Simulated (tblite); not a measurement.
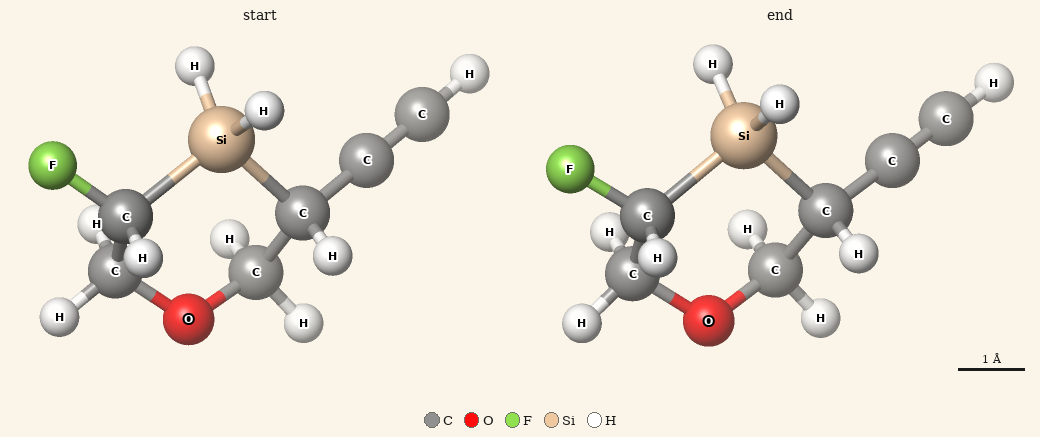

The structure of C₆H₉FOSi before (left) and after (right) a relaxation, at one scale.

Style: ball-and-stick. Shown from a free direction.

These are results of GFN2-xTB geometry optimisation, gas phase in tblite, not measurements. 

**What changed between the two?**

Over 59 geometry steps the energy falls by 8.33 kcal/mol. The atom that moves furthest after the best rigid fit is an H atom (0.17 Å). Largest moves by element: H 0.17 Å, C 0.09 Å, Si 0.08 Å, F 0.07 Å, O 0.04 Å. Near-neighbour distances that change, for instance: C–O 1.367 → 1.404 Å, C–C 1.232 → 1.197 Å, C–C 1.513 → 1.541 Å, C–H 1.121 → 1.094 Å. Among the angles between lasting bonds that change: F–C–H 111.7° → 105.5°, C–C–H 104.7° → 110.5°, C–C–H 115.0° → 109.6°. The run took 0.45 s on 1 thread of Arm Neoverse V1, with other jobs on the host.
